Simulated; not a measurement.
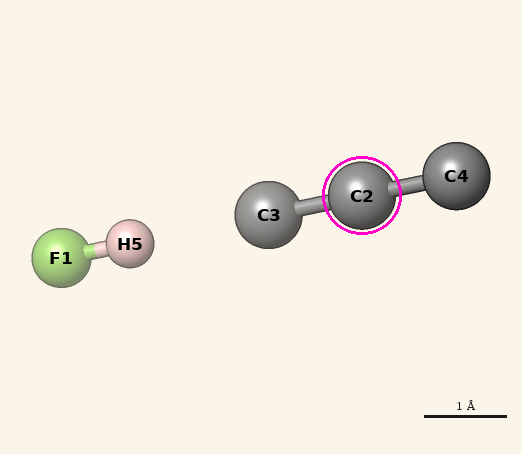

Orthographic view. Depth is shown by fading: the farther an atom, the more it takes the colour of the background. The geometry was computed by an optimisation with PBE0-D4/def2-TZVP. No frequency run is at hand to confirm it as a minimum.

Question: Which atoms are bonded to the circled atom?

Answer: The circled atom is C2; it is bonded to C3, C4.

Question: Which atom is nearest the viewer?

Answer: C4, 1.1 Å in front of the mean position.

Question: Which two atoms are farthest apart in space?

Answer: F1 and C4, 5.41 Å.

The PBE0-D4/def2-TZVP run behind this (5 atoms in its input) took 11 s of wall time on 2 threads of Intel Xeon 6975P-C. The host was shared, so the time is rough. The program was a development build.
